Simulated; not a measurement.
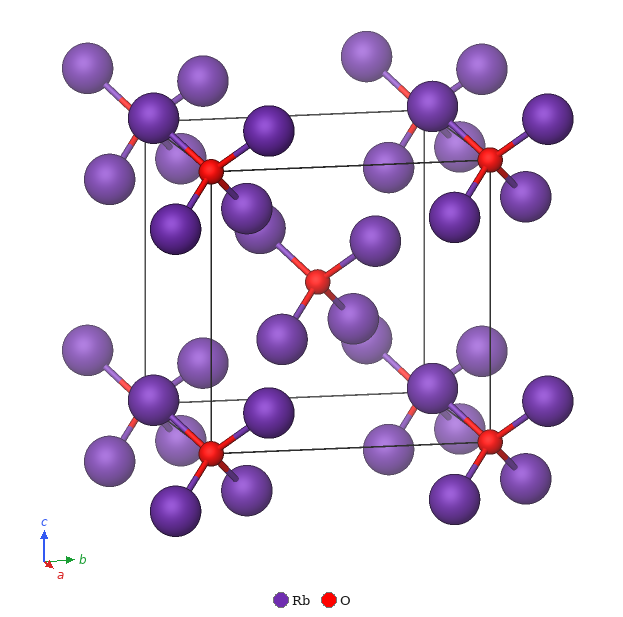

This ball-and-stick model is shown slightly off an axis. The lines enclose the conventional unit cell; boundary atoms appear with their images. Finite groups of bonded atoms are drawn whole. Cell: a = 8.83 Å, b = 8.83 Å, c = 8.83 Å, α = 90.00°, β = 90.00°, γ = 90.00°.

The structure was taken from a structure type filled with these elements by a generator (whether the compound takes this form wasn't checked). Earlier steps of the study may have refined or changed the cell and positions. It went into a calculation with the program.

Q: What can be read from this drawing?

A: Formula: Rb4O. The lattice is body-centred cubic and the space group I-43m (No. 217). Atoms per cell: 10 (8 Rb, 2 O). Rb is linked to one O at about 2.6 Å. Around each O lie four Rb in a tetrahedral arrangement at about 2.6 Å. The bonds build separate Rb4O groups.

Method used: DFT PBE, scalar-relativistic, plane waves, PAW. It ran with plane-wave cutoff 420 eV, k-points about 0.17 Å⁻¹ apart, Gaussian smearing of 0.1 eV, no spin polarisation.

Q: Metal or not?

A: A metal: bands cross the Fermi level.

Q: What charge does Bader's analysis assign to each element?

A: Rb +0.37 e; O -1.48 e.

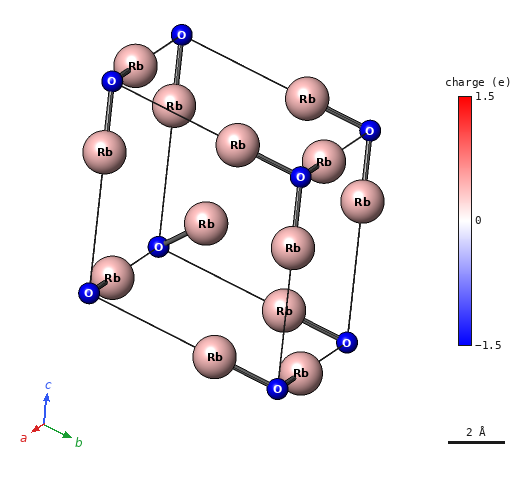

The atoms coloured by those charges. The run's cell of 5 atoms is drawn, so axes and origin can differ from the first picture.

Q: Is the structure relaxed at this level of theory?

A: Yes. All forces vanish to within 0.01 eV/Å. The pressure is 0.0 GPa, close to zero.

Timing: the PBE single point behind this (5 atoms in its input) took 1.8 min of wall time on one thread of Intel Xeon Platinum 8375C (Ice Lake), with a peak memory of 0.84 GiB. Command: `dft run input.yaml --threads 1 --pin off --max-ram 2048MiB --backend cpu --events-out ev --progress --plain --runs-dir out`. The host was shared, and the program was a development build.
